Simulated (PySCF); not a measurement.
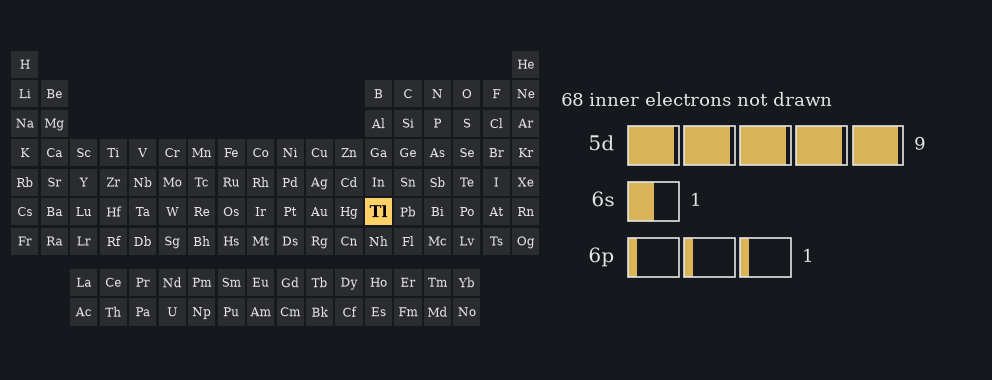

**Figure 1.** Left, the place of thallium in the periodic table; right, the outer shells of the nominal configuration: a box for each of the 2l + 1 orbitals, shaded by the share of the shell that is filled, with the electron count at the right.

# Atomic calculation for Tl²⁺

Tl²⁺, configuration 1s2 2s2 2p6 3s2 3p6 3d10 4s2 4p6 4d10 4f14 5s2 5p6 5d9 6s1 6p1, multiplicity 4. Computed at this level: unrestricted CCSD(T), aug-cc-pwCVDZ-PP with ECP60, scalar-relativistic core potential (PySCF).

Input file:
```python
from pyscf import gto, scf, dft, mp, cc
mol = gto.M(atom="Tl 0 0 0", charge=2, spin=3, symmetry="D2h",
            basis="aug-cc-pwCVDZ-PP",
            ecp="aug-cc-pwCVDZ-PP")
mf = scf.UHF(mol)
mf.irrep_nelec = {'Ag': (4, 2), 'B1g': (1, 1), 'B2g': (1, 1), 'B3g': (1, 1), 'B1u': (2, 1), 'B2u': (1, 1), 'B3u': (1, 1)}
mf.kernel()
mycc = cc.CCSD(mf, frozen=[[0, 1, 2, 3, 4, 5, 6, 7, 8], [0, 1, 2, 3, 4, 5, 6, 7]]).run()
mycc.ccsd_t()
```

The script is an equivalent of what the driver set up; the driver started from orbitals of its own, so the log can be shorter than this script's would be, and it computed the properties (radii, ⟨L²⟩, response) afterwards. It held the occupations shell by shell, which the script's counts by irreducible representation don't always enforce.

Hardware: 1 CPU thread, shared host.

The program's output (extracts):
```
CC2 = 0
CCSD nocc = (np.int64(2), np.int64(0)), nmo = (39, 40)
frozen orbitals [[0, 1, 2, 3, 4, 5, 6, 7, 8], [0, 1, 2, 3, 4, 5, 6, 7]]
max_cycle = 100
direct = 0
conv_tol = 1e-08
conv_tol_normt = 1e-06
diis_space = 8
diis_start_cycle = 0
Init t2, MP2 energy = -0.00171898506834419
Init E_corr(UCCSD) = -0.00171898506968233
cycle = 1  E_corr(UCCSD) = -0.0022844238303894  dE = -0.000565438761  norm(t1,t2) = 0.0116605
cycle = 2  E_corr(UCCSD) = -0.00249245703354889  dE = -0.000208033203  norm(t1,t2) = 0.00473714
cycle = 3  E_corr(UCCSD) = -0.00262969753828918  dE = -0.000137240505  norm(t1,t2) = 0.00195918
cycle = 4  E_corr(UCCSD) = -0.00262806945324042  dE = 1.62808505e-06  norm(t1,t2) = 7.74152e-05
cycle = 5  E_corr(UCCSD) = -0.00262815771678126  dE = -8.82635408e-08  norm(t1,t2) = 5.49272e-06
cycle = 6  E_corr(UCCSD) = -0.00262814799203424  dE = 9.72474702e-09  norm(t1,t2) = 4.33525e-07
UCCSD converged
E(UCCSD) = -170.0651311093264  E_corr = -0.002628147992034244
```

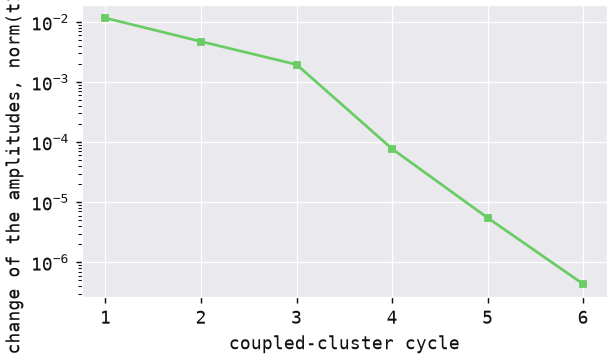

**Figure 2.** Convergence: change of the amplitudes, norm(t1,t2) against the coupled-cluster cycle. The residual falls at every step. It goes from 0.012 to 4.3×10⁻⁷ in 6 steps.

Summary:

```
                                                quantity                     value
                                                 outcome                 converged
total energy (valence electrons, under a core potential)       −170.065131 hartree
                                        CCSD correlation         −0.002628 hartree
                                             CCSD energy       −170.065131 hartree
                                           T1 diagnostic                     0.001
                                                CPU time  0.71 s (integrals apart)
```

Notes:

This is not the ground configuration of the species. ⟨L²⟩ departs from that of the intended term, so the determinant mixes terms.
